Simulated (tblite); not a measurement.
C₇H₈F₂ (charge −1): frequency calculation

System: C₇H₈F₂, charge −1, multiplicity 2.
Method: GFN2-xTB harmonic vibrations, gas phase (tblite 0.8.0).

It belongs to a series of runs on one base structure; here: electron added.

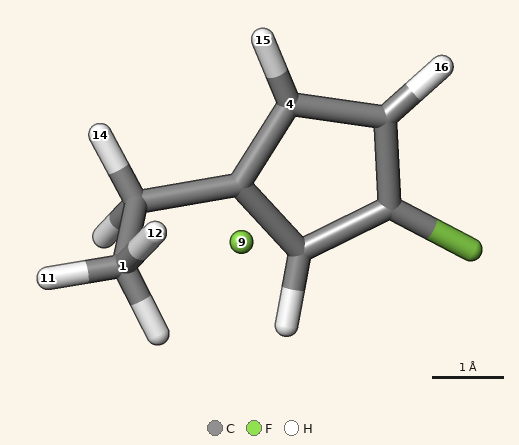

Figure 1. The structure (stick view, seen at a tilt; atoms are numbered from 1 in the order of the input). Sticks are drawn by distance; a stretched bond gets none, so the picture shows separate pieces. Bond lengths as drawn: C–C 1.37 to 1.53 Å, C–F 1.37 Å and C–H 1.07 to 1.09 Å.

## The input
```
{"job": {"kind": "ir", "xc": "GFN2-xTB", "basis": "xTB"}, "charge": -1, "multiplicity": 2}
C     -2.281793    -0.606530     0.408291
C     -1.352951     0.599197     0.582354
C      0.085285     0.215710     0.440871
C      1.011441     0.060140     1.440419
C      2.263386    -0.316056     0.863428
C      2.066230    -0.370369    -0.489364
F      3.011419    -0.760581    -1.405034
C      0.736691    -0.023764    -0.806690
F      0.808949     2.027452    -1.502563
H     -2.140804    -1.046111    -0.576681
H     -3.328679    -0.316691     0.512831
H     -2.055396    -1.367418     1.154458
H     -1.592995     1.349517    -0.174228
H     -1.520014     1.043391     1.568649
H      0.840905     0.200593     2.496371
H      3.178312    -0.512944     1.395703
H      0.263017    -0.163505    -1.759053
```

The first line tells a small driver script what to run in tblite; the rest is the geometry in Å.

Machine: 1 CPU thread, shared host.

Launched with:
```bash
OMP_NUM_THREADS=1 python <driver script> task.json out
```

## What the program printed
```
mode    cm-1     km/mol
  1      47.1      1.76
  2      81.2      2.81
  3      99.4      1.78
  4     128.1      4.53
  5     186.6      0.73
  6     208.6      6.78
  7     281.1      5.50
  8     297.0      4.58
  9     395.7      0.70
 10     410.7      5.59
 11     531.5      4.37
 12     549.3      7.32
 13     611.3      3.39
 14     664.2     18.23
 15     745.2     12.84
 16     766.1      1.94
 17     814.2      3.83
 18     833.9      6.84
 19     905.1     14.86
 20     952.0     29.94
 21    1012.4     18.42
 22    1041.0      0.49
 23    1067.2      1.13
 24    1072.9      4.65
 25    1109.0     18.92
 26    1184.6      5.67
 27    1241.1      2.46
 28    1281.0     63.29
 29    1295.8     36.63
 30    1328.2      3.13
 31    1386.4     29.46
 32    1397.0      2.97
 33    1481.9      0.33
 34    1506.5      0.24
 35    1514.3      1.35
 36    1526.4     74.50
 37    1569.9      4.84
 38    2939.3     67.84
 39    2969.8     13.31
 40    2978.4    131.48
 41    3008.1     63.88
 42    3030.1     38.61
 43    3068.4    119.51
 44    3100.1    147.20
 45    3143.2     27.22
```

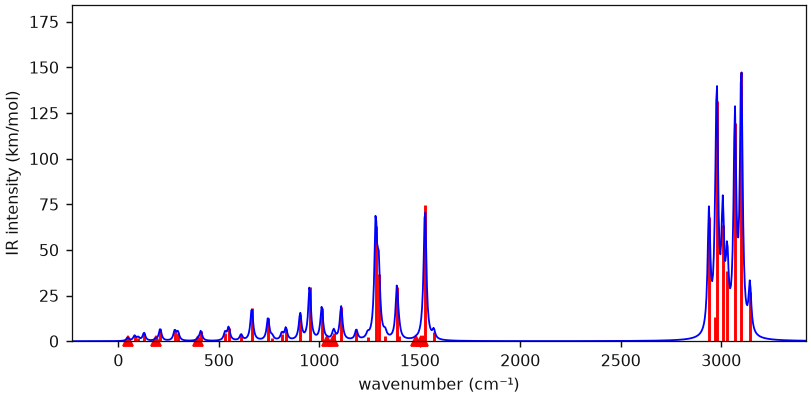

Figure 2. Harmonic infrared spectrum, unscaled: sticks (degenerate modes added up, dark ones marked on the axis) with a Lorentzian envelope of 16 cm⁻¹ full width, scaled to the tallest stick. 45 modes from 47 to 3143 cm⁻¹, none imaginary. The strongest line is at 3100 cm⁻¹ (147 km/mol).

## Key numbers

| quantity | value |
| --- | --- |
| outcome | converged |
| total energy | −780.5601 eV |
| zero-point energy | 79.7150 kcal/mol |
| peak memory | 0.18 GiB |

Cost: the GFN2-xTB harmonic vibrations run behind this (17 atoms in its input) took 0.43 s of wall time on one thread of Arm Neoverse V2. The machine was shared with other jobs.
